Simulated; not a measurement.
CHAlBF

```xyz
5

C     0.4506   -0.4082   -0.0454
Al   -1.3995   -1.0236    0.2212
B     0.9567    0.5556    0.7983
F     1.2307    1.4507    1.6857
H     0.9545   -0.9027   -0.8815
```

Geometry: B3LYP-D3(BJ)/def2-SVP.

These are results of an electronic-structure code, isolated molecule in a Gaussian basis; Kohn-Sham density functional theory, functional PBE0, not measurements.

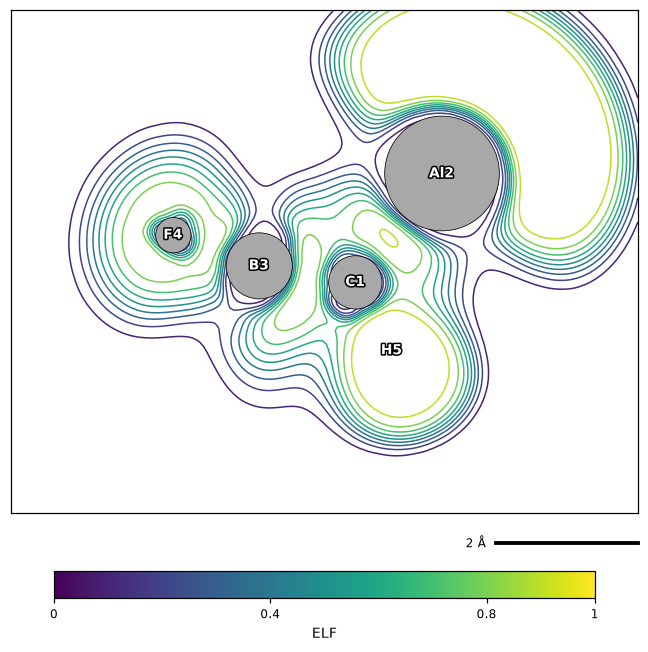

Figure 1. Electron localisation function on the molecular plane. Grey discs cover the atomic cores.

### What do the fields say about this system?

- Atoms in the plane: C, Al, B, F and H.
- B–F (1.29 Å): the ELF peaks at about 0.85 between the atoms, as expected for a short, strongly polar bond.
- C–B (1.38 Å): the ELF peaks at about 0.90 between the atoms; a covalent bond.
- C–Al (1.97 Å): the ELF peaks at about 0.90 between the atoms (a polar covalent bond).
- C–H (1.09 Å): the ELF climbs to about 1 towards the hydrogen, as it does in any bond to H (an ordinary covalent bond to hydrogen).
- The ELF also peaks beside F4, away from the bonds: lone-pair regions.

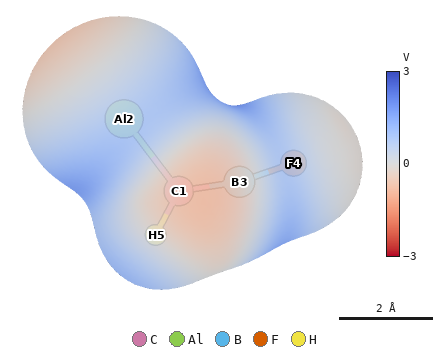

Figure 2. The molecular electrostatic potential painted on the density surface at 0.002 e/bohr³, seen at a tilt; the colour scale runs from red (negative) to blue (positive).

### Where is the surface potential most negative and most positive?

The most negative region (about −0.8 V, or −18 kcal/mol for a unit charge) lies over the π face of C1, the most positive (about +2.0 V, or +46 kcal/mol for a unit charge) over Al2 and B3.

### What dipole moment does the calculation give?

Its dipole moment is 0.75 D.

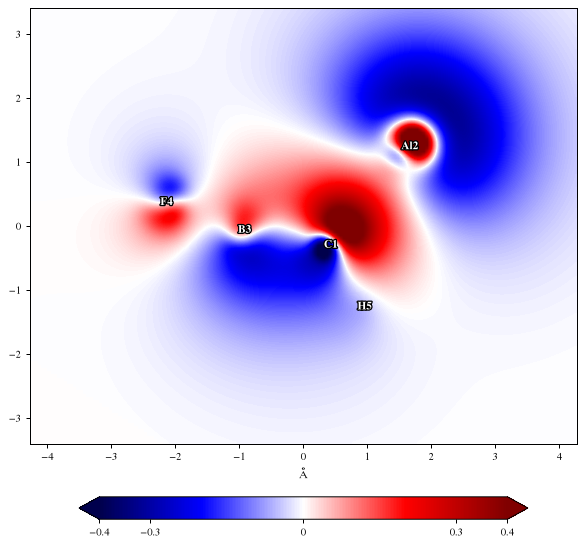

Figure 3. The HOMO on the molecular plane (values in Å⁻³ᐟ²; the overall sign is arbitrary).

### Describe this orbital and give its energy.

By Hirshfeld shares it lies mainly on Al2 (about 75 %), C1 (about 15 %) and B3 (about 5 %); it is symmetric in the molecular plane (an in-plane orbital: σ, lone-pair or in-plane π type). Its energy is −5.97 eV.

The run behind this (5 atoms in its input) took 13 s of wall time on one thread of AMD EPYC (Zen 3). The command was `dft run input.yaml --threads 1 --pin off --max-ram 2610MiB --events-out events.jsonl --progress --plain --runs-dir runs`. The host was shared, so the time is rough. The program was a development build.
